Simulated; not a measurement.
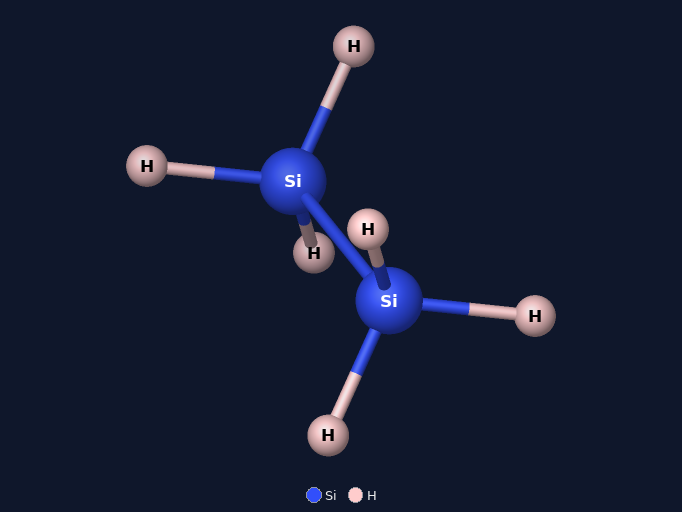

The geometry was computed by an optimisation with PBE0-D4/def2-TZVP. Properties computed with RKS r2SCAN0-D4/def2-TZVPP.

Question: Estimate the dispersion correction.

Answer: −3.5 kJ/mol.

Time and hardware: the r2SCAN0-D4/def2-TZVPP run behind this (8 atoms in its input) took 1.2 s (wall time) on 8 threads of Arm Neoverse V2. The host was shared, and the program was a development build.
